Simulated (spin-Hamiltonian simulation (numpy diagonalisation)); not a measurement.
# Energy levels of a spin-3/2 vacancy in a magnetic field

Levels of a spin Hamiltonian for a vacancy with spin 3/2 with the field along y. Spin S = 3/2; g = 2.0023; no zero-field splitting; A⊥(¹³C) = 58.1 MHz and A∥(¹³C) = 94.2 MHz.

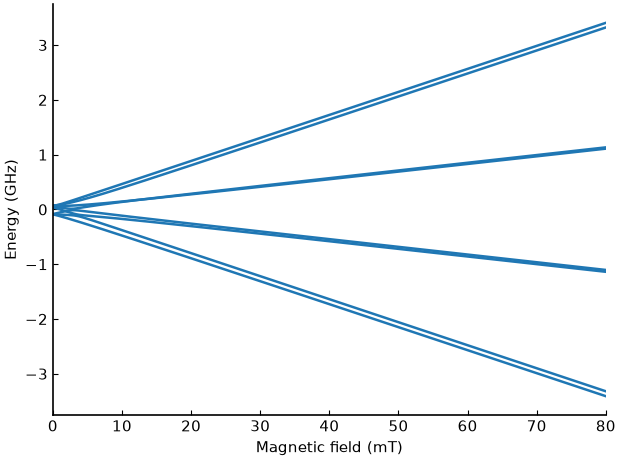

The diagram has 8 levels: 2S + 1 = 4 for the electron spin times 2I + 1 = 2 for the ¹³C nucleus. At zero field they fall into five groups between 0 and 163 MHz above the lowest.

Unless a measurement is named, the values are calculated.
